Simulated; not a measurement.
**Nb2C: a closer look at a trial structure**

Aim: for this structure of Nb2C, see whether it has a gap, which orbitals make up the states near it and how charge is shared.

Computed with an electronic-structure code (DFT PBE, scalar-relativistic, plane waves, PAW, unless a step's input says otherwise).

### Step 1. The structure to begin with

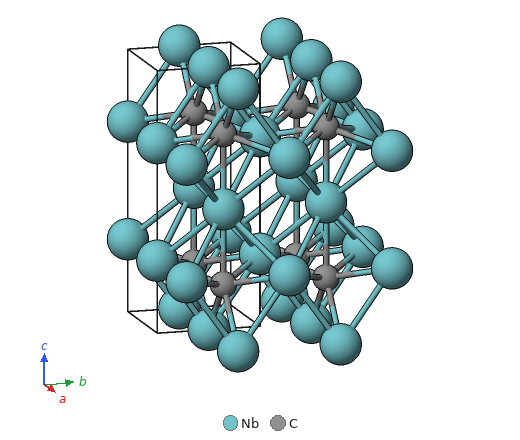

The starting structure, seen slightly off an axis (niobium teal, carbon grey). 2×2×1 cells are drawn. Atoms on the faces are drawn again on the opposite ones.

Structure file:

```cif
data_structure
_symmetry_space_group_name_H-M 'P 1'
_symmetry_Int_Tables_number 1
_cell_length_a 3.0885
_cell_length_b 3.2756
_cell_length_c 8.2204
_cell_angle_alpha 90.000
_cell_angle_beta 90.000
_cell_angle_gamma 90.000
_cell_volume 83.16
loop_
_atom_site_label
_atom_site_type_symbol
_atom_site_fract_x
_atom_site_fract_y
_atom_site_fract_z
_atom_site_occupancy
Nb1 Nb 0.00000 0.00000 0.27608 1
Nb2 Nb 0.00000 0.00000 0.72392 1
Nb3 Nb 0.00000 0.50000 0.00000 1
Nb4 Nb 0.50000 0.50000 0.50000 1
C1 C 0.50000 0.50000 0.21265 1
C2 C 0.50000 0.50000 0.78735 1
```

It is the end of an earlier relaxation with the same method, from a generated guess; it is a trial structure. At a tolerance of 0.05 Å it has space group Pmmm (No. 47); it has 13.86 Å³/atom, an uncorrected energy of -0.19 eV/atom over the elements.

### Step 2. Bands, states and charges

input.yaml

```yaml
crystal:
  lattice:
    - [3.0885273976, 0.0, 0.0]
    - [0.0, 3.2756021951, 0.0]
    - [0.0, 0.0, 8.2203820252]
  atoms:
    - { symbol: Nb, position: [0.0, 0.0, 0.276077577] }
    - { symbol: Nb, position: [0.0, 0.0, 0.723922423] }
    - { symbol: Nb, position: [0.0, 0.5, 0.0] }
    - { symbol: Nb, position: [0.5, 0.5, 0.5] }
    - { symbol: C, position: [0.5, 0.5, 0.2126484597] }
    - { symbol: C, position: [0.5, 0.5, 0.7873515403] }
basis:
  ecutwfc: 420
kpoints:
  mp_grid: { grid: [12, 12, 6] }
  band_path:
    path:
      - [[0.0, 0.0, 0.0], [0.5, 0.0, 0.0], [0.5, 0.5, 0.0], [0.0, 0.5, 0.0], [0.0, 0.0, 0.0], [0.0, 0.0, 0.5], [0.5, 0.0, 0.5], [0.5, 0.5, 0.5], [0.0, 0.5, 0.5], [0.0, 0.0, 0.5]]
      - [[0.5, 0.0, 0.0], [0.5, 0.0, 0.5]]
      - [[0.0, 0.5, 0.0], [0.0, 0.5, 0.5]]
      - [[0.5, 0.5, 0.0], [0.5, 0.5, 0.5]]
    npoints: 14
hamiltonian:
  xc: pbe
scf:
  occupations: { method: gaussian, width: 0.1 }
  n_extra_bands: 15
output:
  forces: true
  stress: true
  eigenvalues: true
  populations: true
  dos: { projected: true, de: 0.02, nscf_kmesh: { grid: [15, 15, 8] } }
  bader: true
```

Command:

```console
dft run input.yaml --threads 1 --pin off --max-ram 2560MiB --backend cpu --events-out ev --progress --plain --runs-dir out
```

Output:

```text
Warning: RAYON_NUM_THREADS=1 ignored (pool sized by the plan → 1); use --threads N
scf.n_extra_bands = 15 over 30 filled bands (N_el = 60.0): the run solves 45 bands
Engine: dft, aarch64-unknown-linux-gnu
Pseudopotentials: kind: paw
Pseudopotential: Nb, paw, valence charge 13, recommended cutoff 420 eV (normal), Nb.paw
Pseudopotential: C, paw, valence charge 4, recommended cutoff 420 eV (normal), C.paw
Functional definition: PBE
  parameter kappa = 0.804
  parameter beta = 0.06672455060314922
  exchange = pbe_x(kappa = kappa, mu = beta*pi^2/3)
  correlation = pbe_c(beta = beta)
Crystal: 6 atoms, lattice volume = 83.164 Å³
Basis set: ecut = 420 eV, 1635 PW (Γ), exchange–correlation on 48×48×120 points (8 copies of the dense FFT grid, shifted against one another)
Bands: 45, of which v1, the nominal top of the filled ones, is band 30 counted from 1 (29 counted from 0)
Symmetry: 8 space group operations
Space group: Pmmm (ITA 47), of the structure as read, at distance tolerance 4.4e-5 Å
k-points: 196 of 864
Non-local potential: Nb, projectors of the file, l = 0: 3, l = 1: 2, l = 2: 2, l = 3: 1
Non-local potential: C, projectors of the file, l = 0: 2, l = 1: 2, l = 2: 1
PAW form: soft (Blöchl's): semilocal exchange-correlation on the pseudo side does not see the compensation charge
PAW one-centre angular grid: Nb, 590 points (default); XC on 64 Gauss nodes
PAW one-centre angular grid: C, 110 points (default); XC on 64 Gauss nodes
Initial density: superposition of atomic densities (neutral atoms: chi_scale 0, normalization atom), corrected by the library's trained network
Initial wavefunctions: pseudopotential atomic-orbital guess
Functional: x = pbe(κ = 0.804, μ = 0.2195149727645171), c = pbe(β = 0.06672455060314922)
SCF iter   1: F=—  HF=-18712.205111 eV  |F-HF|=—  |Δ(HF+E_count)|=         —  Δρ=6.23e-3  dr2=2.19e-2  ethr=1.77e-3  ⟨swp⟩=5.2  Hψ=35113  notcnv=0  defer=369
preconditioner: auto → Kerker (q_TF=auto, 2.584 Å⁻¹)  [metal: Δε(μ)=0.003 eV  Ē_g=7.522 eV  σ=0.100 eV  W_gap=0.02  n_scr=26 (ndim 8)  ℏωp=21.5 eV  f_vac=0.000  D(μ)=3.52/eV (n_scr^D=26)]
SCF iter   2: F=—  HF=-18712.201357 eV  |F-HF|=—  |Δ(HF+E_count)|=   3.75e-3  Δρ=3.47e-3  dr2=7.33e-3  ethr=3.65e-5  ⟨swp⟩=1.0  Hψ=10388  notcnv=0  defer=412
SCF iter   3: F=—  HF=-18712.200389 eV  |F-HF|=—  |Δ(HF+E_count)|=   9.68e-4  Δρ=4.30e-4  dr2=1.67e-4  ethr=1.22e-5  ⟨swp⟩=2.0  Hψ=10592  notcnv=0  defer=412
SCF iter   4: F=—  HF=-18712.200388 eV  |F-HF|=—  |Δ(HF+E_count)|=   1.25e-6  Δρ=1.05e-4  dr2=1.63e-5  ethr=2.78e-7  ⟨swp⟩=2.2  Hψ=12403  notcnv=0  defer=412
SCF iter   5: F=—  HF=-18712.200374 eV  |F-HF|=—  |Δ(HF+E_count)|=   1.36e-5  Δρ=2.94e-5  dr2=1.87e-6  ethr=2.71e-8  ⟨swp⟩=2.4  Hψ=9915  notcnv=0  defer=412
SCF iter   6: F=—  HF=-18712.200374 eV  |F-HF|=—  |Δ(HF+E_count)|=   9.16e-8  Δρ=8.40e-6  dr2=1.01e-7  ethr=1.67e-10  ⟨swp⟩=8.2  Hψ=37240  notcnv=0
SCF iter   7: F=-18712.200374 eV  HF=-18712.200374 eV  |F-HF|=6.22e-10  |Δ(HF+E_count)|=   4.09e-9  Δρ=1.97e-6  dr2=3.23e-9  ethr=1.67e-10  ⟨swp⟩=3.6  Hψ=21719  notcnv=0
SCF 1 converged in 7 iterations: F = -18712.200374 eV  dr2 = 3.23e-9
NSCF: frozen V_eff on 172 k-points
NSCF: frozen V_eff on 320 k-points
SCF converged after 7 iterations
Free energy (F): -18712.200374 eV
Harris-Foulkes:  -18712.200374 eV  (|F-HF|=6.22e-10)
Internal energy: -18712.182477 eV  (E = F + TS)
E sigma→0 (E₀):  -18712.191426 eV
Entropy (-TS):   -0.017896 eV (-2.983 meV/atom)
Fermi energy:    17.528161 eV
--- Per-component energies (eV) ---
  E_band       = -236.899453
  E_kinetic    = 1755.937155
  E_local      = -2973.673286  (includes V_loc(G=0)·N_el)
  E_nonlocal   = 527.441342
  E_hartree    = 933.837340
  E_xc         = -800.411128
  E_vxc        = -973.886009  (∫ρ·V_xc dr)
  E_paw        = -12489.587082  (= ΣΔE_a)
  E_vpaw       = -440.392323  (= ΣTr[D̂ρ^β])
  E_aug_tail   = 0.000048  (compensation charges beyond the density's cutoff)
  E_ewald      = -5665.726866
  E_smearing   = -0.017896  (= −TS)
  E_closure    = 0.000000  (closes the sum)
  Σ components = -18712.200374   (vs F -18712.200374, Δ=0.00e0)
--- Forces (eV/Å), atoms counted from 1 ---
  atom   1  Nb     0.00000000    -0.00000000    -0.00459727
  atom   2  Nb     0.00000000     0.00000000     0.00459727
  atom   3  Nb     0.00000000     0.00000000     0.00000000
  atom   4  Nb     0.00000000     0.00000000     0.00000000
  atom   5  C      0.00000000    -0.00000000    -0.00178694
  atom   6  C      0.00000000     0.00000000     0.00178694
  max |Σ_I F_I| component: 6.51e-19 eV/Å
--- Stress (GPa, compression-positive) ---
       -0.036054      -0.000000       0.000000
       -0.000000      -0.019226      -0.000000
        0.000000      -0.000000       0.005199
  P = ⅓ Tr σ = -0.0167 GPa (-0.167 kbar)
--- Band table (eV; the first three rows and the last of 196) ---
  k-point 0: bands = ["-37.4778", "-37.2747", "-37.2688", "-36.9873", "-13.9921", "-13.6239", "-13.4227", "-13.3908", "-13.3571", "-13.3301", "-13.2487", "-13.2405", "-13.1788", "-12.8064", "-12.7611", "-12.7142", "5.4188", "6.4603", "11.7476", "12.9614", "13.8441", "14.9700", "14.9943", "15.0076", "15.0678", "15.3392", "16.1945", "16.2739", "16.7217", "16.9835", "17.7533", "18.2414", "18.5539", "19.3494", "19.4390", "19.4745", "19.8007", "20.1449", "20.6324", "20.7653", "21.4480", "21.7063", "23.2932", "23.2940", "23.6389"]
  k-point 1: bands = ["-37.4760", "-37.2978", "-37.2465", "-36.9883", "-13.9818", "-13.6144", "-13.5008", "-13.4187", "-13.3950", "-13.2647", "-13.2073", "-13.2059", "-13.1660", "-12.8113", "-12.7620", "-12.7388", "5.4729", "6.3783", "11.8702", "13.0082", "13.8910", "14.6733", "14.9716", "14.9982", "15.0235", "15.2094", "16.2067", "16.5645", "16.7134", "16.9993", "17.7591", "18.2079", "18.5757", "19.2736", "19.3527", "19.5800", "19.7862", "20.2438", "20.6572", "20.8823", "21.4117", "21.8008", "23.1854", "23.1879", "23.4830"]
  k-point 2: bands = ["-37.4722", "-37.3178", "-37.2282", "-36.9903", "-13.9573", "-13.6043", "-13.5883", "-13.4560", "-13.4094", "-13.2904", "-13.1618", "-13.1479", "-13.0562", "-12.8218", "-12.8098", "-12.7638", "5.6215", "6.1758", "12.1544", "13.1156", "14.0103", "14.2324", "14.7571", "14.9749", "14.9764", "14.9801", "16.2300", "16.6971", "17.0338", "17.1257", "17.7708", "18.0498", "18.6291", "19.1379", "19.2029", "19.6859", "19.7578", "20.4218", "20.8268", "21.1221", "21.3266", "22.0475", "22.9196", "22.9487", "23.3702"]
  k-point 195: bands = ["-37.3585", "-37.2000", "-37.1980", "-36.9827", "-14.0710", "-13.8477", "-13.8321", "-13.8184", "-13.6473", "-13.6042", "-13.3890", "-13.2485", "-13.2165", "-12.9740", "-12.9369", "-12.9012", "6.2694", "7.1130", "12.7086", "12.8458", "13.1191", "14.0630", "14.4420", "14.4701", "14.8153", "15.1105", "15.6056", "16.6999", "17.1555", "17.1645", "18.1441", "18.4248", "20.8437", "20.8596", "20.8803", "21.2505", "21.7779", "21.9717", "22.1486", "23.1343", "23.3553", "23.4036", "23.5551", "23.6805", "25.6409"]
--- Löwdin populations: 6 sites ---
  site symbol       q [e]
     0     Nb     12.6033
     1     Nb     12.6033
     2     Nb     12.5354
     3     Nb     12.7252
     4      C      4.6569
     5      C      4.6569
  spilling = 0.003649 (of n_electrons = 60.000000)
--- Bader charges: 6 sites ---
  site symbol  charge [e]  shift [e]
     0     Nb      0.9902     0.0010
     1     Nb      0.9902     0.0010
     2     Nb      1.0379     0.0011
     3     Nb      0.4593     0.0007
     4      C     -1.7387     0.0019
     5      C     -1.7387     0.0019
  estimated error of the sums over rays = 7.2e-4 e
```

It took 1.9 min on 1 thread of Arm Neoverse V2, shared host; peak memory 0.94 GiB.

Site by site:

| atom | Löwdin electrons | Bader charge (e) | Bader volume (Å³) |
| --- | --- | --- | --- |
| Nb1 | 12.60 | +0.99 | 14.0 |
| Nb2 | 12.60 | +0.99 | 14.0 |
| Nb3 | 12.54 | +1.04 | 15.3 |
| Nb4 | 12.73 | +0.46 | 16.2 |
| C5 | 4.66 | -1.74 | 11.9 |
| C6 | 4.66 | -1.74 | 11.9 |

The Löwdin counts miss 0.22 of the 60 electrons, which the atomic orbitals do not span, so they are no charges.

bands.tsv at the labelled points (eV, zero at the Fermi level; the bands nearest the Fermi level):

| point | band 27 | band 28 | band 29 | band 30 | band 31 | band 32 | band 33 | band 34 |
| --- | --- | --- | --- | --- | --- | --- | --- | --- |
| Γ | -1.33 | -1.25 | -0.81 | -0.55 | 0.23 | 0.71 | 1.03 | 1.82 |
| X | -1.05 | -0.77 | -0.18 | 0.27 | 0.85 | 0.95 | 1.38 | 1.69 |
| S | -2.41 | -1.61 | -0.43 | -0.37 | 0.56 | 1.78 | 3.31 | 3.54 |
| Y | -1.52 | -1.32 | -0.48 | 0.01 | 0.31 | 1.07 | 1.24 | 1.97 |
| Γ | -1.33 | -1.25 | -0.81 | -0.55 | 0.23 | 0.71 | 1.03 | 1.82 |
| Z | -1.29 | -0.84 | -0.47 | 0.14 | 0.15 | 0.25 | 1.14 | 1.55 |
| U | -1.62 | -0.85 | -0.83 | 0.49 | 0.84 | 1.33 | 1.62 | 2.04 |
| R | -1.92 | -0.83 | -0.37 | -0.36 | 0.62 | 0.90 | 3.31 | 3.33 |
| T | -1.95 | -0.89 | -0.25 | -0.21 | 0.00 | 0.46 | 2.31 | 2.44 |
| Z | -1.29 | -0.84 | -0.47 | 0.14 | 0.15 | 0.25 | 1.14 | 1.55 |
| X | -1.05 | -0.77 | -0.18 | 0.27 | 0.85 | 0.95 | 1.38 | 1.69 |
| U | -1.62 | -0.85 | -0.83 | 0.49 | 0.84 | 1.33 | 1.62 | 2.04 |
| Y | -1.52 | -1.32 | -0.48 | 0.01 | 0.31 | 1.07 | 1.24 | 1.97 |
| T | -1.95 | -0.89 | -0.25 | -0.21 | 0.00 | 0.46 | 2.31 | 2.44 |
| S | -2.41 | -1.61 | -0.43 | -0.37 | 0.56 | 1.78 | 3.31 | 3.54 |
| R | -1.92 | -0.83 | -0.37 | -0.36 | 0.62 | 0.90 | 3.31 | 3.33 |

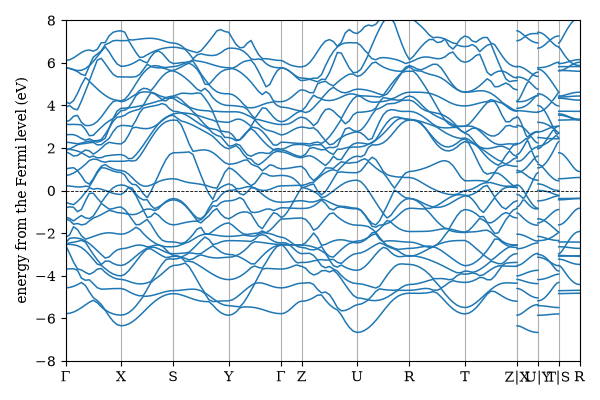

Bands along the path. Deeper bands lie below the window drawn.

States per cell in windows of 1 eV, from dos.tsv and pdos.tsv (zero at the Fermi level):

| from | to | total | Nb 5s | Nb 4d | C 2p |
| --- | --- | --- | --- | --- | --- |
| -8 | -7 | 0.00 | 0.00 | 0.00 | 0.00 |
| -7 | -6 | 0.12 | 0.01 | 0.05 | 0.05 |
| -6 | -5 | 2.05 | 0.24 | 0.83 | 0.87 |
| -5 | -4 | 3.98 | 0.36 | 1.80 | 1.62 |
| -4 | -3 | 4.35 | 0.21 | 2.23 | 1.72 |
| -3 | -2 | 5.27 | 0.22 | 3.58 | 1.29 |
| -2 | -1 | 4.36 | 0.20 | 3.57 | 0.46 |
| -1 | 0 | 3.82 | 0.23 | 3.04 | 0.39 |
| 0 | 1 | 3.48 | 0.09 | 2.99 | 0.28 |
| 1 | 2 | 3.84 | 0.13 | 3.25 | 0.32 |
| 2 | 3 | 5.24 | 0.12 | 4.53 | 0.41 |
| 3 | 4 | 5.08 | 0.14 | 4.32 | 0.42 |
| 4 | 5 | 3.75 | 0.10 | 2.94 | 0.44 |

The solved bands begin to run out at 5.8 eV, so nothing above is shown.

Below -8 eV lie 36 or so more states.

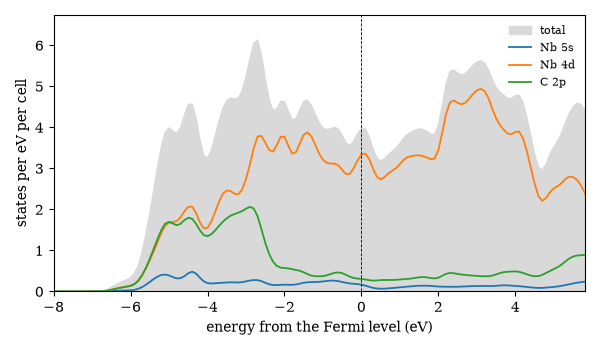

Total and projected density of states, smoothed over about 0.40 eV.

### Step 3. Changed: ecutwfc 300 eV, hubbard.sites [{species: Nb, l: d, u_eff: 8.0}], hubbard.double_counting amf

input.yaml

```yaml
crystal:
  lattice:
    - [3.0885273976, 0.0, 0.0]
    - [0.0, 3.2756021951, 0.0]
    - [0.0, 0.0, 8.2203820252]
  atoms:
    - { symbol: Nb, position: [0.0, 0.0, 0.276077577] }
    - { symbol: Nb, position: [0.0, 0.0, 0.723922423] }
    - { symbol: Nb, position: [0.0, 0.5, 0.0] }
    - { symbol: Nb, position: [0.5, 0.5, 0.5] }
    - { symbol: C, position: [0.5, 0.5, 0.2126484597] }
    - { symbol: C, position: [0.5, 0.5, 0.7873515403] }
basis:
  ecutwfc: "300 eV"
kpoints:
  mp_grid: { grid: [12, 12, 6] }
hamiltonian:
  xc: pbe
  hubbard: { sites: [{ species: Nb, l: d, u_eff: 8.0 }], double_counting: amf }
scf:
  occupations: { method: gaussian, width: 0.1 }
output:
  forces: true
  eigenvalues: true
  stress: true
```

Command:

```console
dft run input.yaml --threads 1 --pin off --max-ram 2560MiB --backend cpu --events-out ev --progress --plain --runs-dir out
```

Output, shortened:

```text
Warning: basis.ecutwfc = 300 eV is below the records' recommended 420 eV, and the density's cutoff is lower with it unless basis.ecutrho_ratio is high enough to keep the records' density cutoff: compare with a run at a higher cutoff
Warning: RAYON_NUM_THREADS=1 ignored (pool sized by the plan → 1); use --threads N
Nb: projections on atomic orbitals take those of the free atom [Ar 3d10] 4s2 4p6 4d4 5s1, of charge +0.00 (hamiltonian.pseudopotentials.projection_atoms); the dataset's partial waves leave at most 4.9e-6 of an orbital's norm unspanned inside its sphere
C: projections on atomic orbitals take those of the free atom [He] 2s2 2p2, of charge +0.00 (hamiltonian.pseudopotentials.projection_atoms); the dataset's partial waves leave at most 3.7e-9 of an orbital's norm unspanned inside its sphere
[...]
[... 3 set-up lines as earlier in the session ...]
[...]
SCF iter  21: F=-18714.223875 eV  HF=-18714.223875 eV  |F-HF|=9.39e-9  |Δ(HF+E_count)|=   5.77e-8  Δρ=3.84e-6  dr2=2.28e-8  ethr=9.82e-11  ⟨swp⟩=2.0  Hψ=24864  notcnv=0
[...]
SCF converged after 21 iterations
Free energy (F): -18714.223875 eV
[...]
E sigma→0 (E₀):  -18714.218382 eV
Entropy (-TS):   -0.010986 eV (-1.831 meV/atom)
Fermi energy:    17.469470 eV
[...]
DFT+U double counting: amf (around mean field; hamiltonian.hubbard.double_counting)
--- Forces (eV/Å), atoms counted from 1 ---
  atom   1  Nb     0.00000000     0.00000000     0.66602739
  atom   2  Nb     0.00000000    -0.00000000    -0.66602739
  atom   3  Nb    -0.00000000     0.00000000     0.00000000
  atom   4  Nb     0.00000000     0.00000000     0.00000000
  atom   5  C      0.00000000     0.00000000     0.73542614
  atom   6  C      0.00000000    -0.00000000    -0.73542614
[...]
--- Stress (GPa, compression-positive) ---
       18.366324      -0.000000       0.000000
        0.000000      14.364268       0.000000
       -0.000000       0.000000       7.905094
  P = ⅓ Tr σ = 13.5452 GPa (135.452 kbar)
--- Band table (eV; the first three rows and the last of 196) ---
[...]
Occupation matrices written to <dir>
```

Run time: 47 s. Hardware: 1 thread of Arm Neoverse V2, shared host; peak memory 0.78 GiB.

| run | ending | energy change | pressure (GPa) | gap (eV) | force (eV/Å) | cycles | time |
| --- | --- | --- | --- | --- | --- | --- | --- |
| step 2 | converged | 0 | 0.0 | 0.00 | 0.00 | 7 | 1.9 min |
| variant | converged | -337.3 meV/atom (U changed: no physical gain or loss) | 13.5 | 0.00 | 0.74 | 21 | 47 s |

Changing the cutoff and Hubbard U moves the energy by -337.3 meV/atom, and the pressure goes from 0.0 to 13.5 GPa and the largest force goes from 0.00 to 0.74 eV/Å. The U term adds an energy of its own, so the shift says nothing about which run is better. The log warns that the cutoff is under what these potentials recommend, so the shift holds truncation error.

### Step 4. What came out

```
                 quantity                         value
                      gap                  none (metal)
states at the Fermi level          4.23 per eV per cell
            Bader charges  Nb +0.46 to +1.04, C -1.74 e
```

What this shows: Bands cross the Fermi level: a metal at this level of theory. Of the projected weight within 0.25 eV of the Fermi level, the largest part is Nb 4d (87 %). Bader charges reach 1.7 e, so charge transfer in this metal is strong.
